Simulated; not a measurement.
MoSe

```yaml
crystal:
  lattice:
    - [5.67858, 0.00000, 0.00000]
    - [0.00000, 0.00000, -5.67858]
    - [0.00000, 5.67858, 0.00000]
  atoms:
    - { symbol: Mo, position: [0.50000, 0.50000, 0.00000] }
    - { symbol: Mo, position: [0.00000, 0.50000, 0.50000] }
    - { symbol: Mo, position: [0.00000, 0.00000, 0.00000] }
    - { symbol: Mo, position: [0.50000, 0.00000, 0.50000] }
    - { symbol: Se, position: [0.25000, 0.75000, 0.25000] }
    - { symbol: Se, position: [0.75000, 0.75000, 0.75000] }
    - { symbol: Se, position: [0.75000, 0.25000, 0.25000] }
    - { symbol: Se, position: [0.25000, 0.25000, 0.75000] }
```

Space group F-43m; started from the zinc blende prototype, which need not be the ambient phase; spin-polarised.

Theory: DFT PBE, scalar-relativistic, plane waves, PAW.

**Predict the valence pseudo-density, electron localisation function and spin density between the atoms.**

Mo–Se (2.46 Å): ρ at the midpoint is about 0.58 e/Å³; the ELF is about 0.45 at the midpoint.
The largest spin moments sit on Mo: +0.8 μB (×4) in one cell of 8 atoms: parallel main moments, as they must be, since the calculation's own cell holds one magnetic site. The cell of the calculation (2 atoms) carries 1.2 μB of net spin moment.

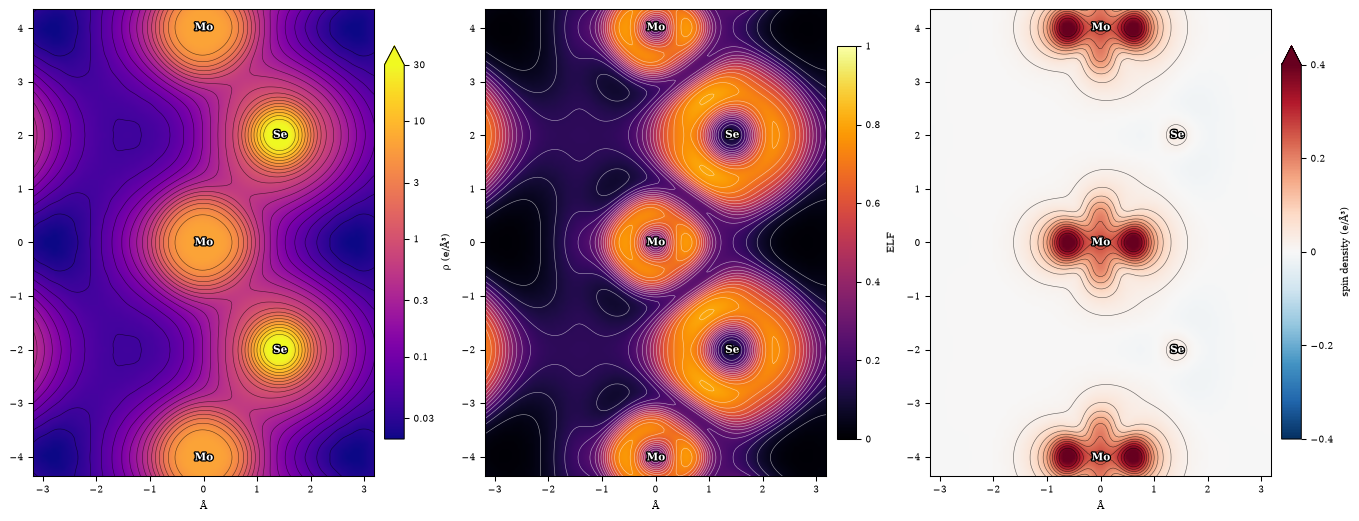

Computed valence pseudo-density, electron localisation function and spin density on the (101) plane of the conventional cell, in this order. 

Timing: a run of the PBE single point behind this (2 atoms in its input) took 17 s on one thread of Intel Xeon at 2.7 GHz, with a peak memory of 0.46 GiB. Launch command: `dft run input.yaml --threads 1 --pin off --max-ram 2560MiB --backend cpu --events-out ev --progress --plain --runs-dir out`. The host was shared with other jobs. The program was a development build.
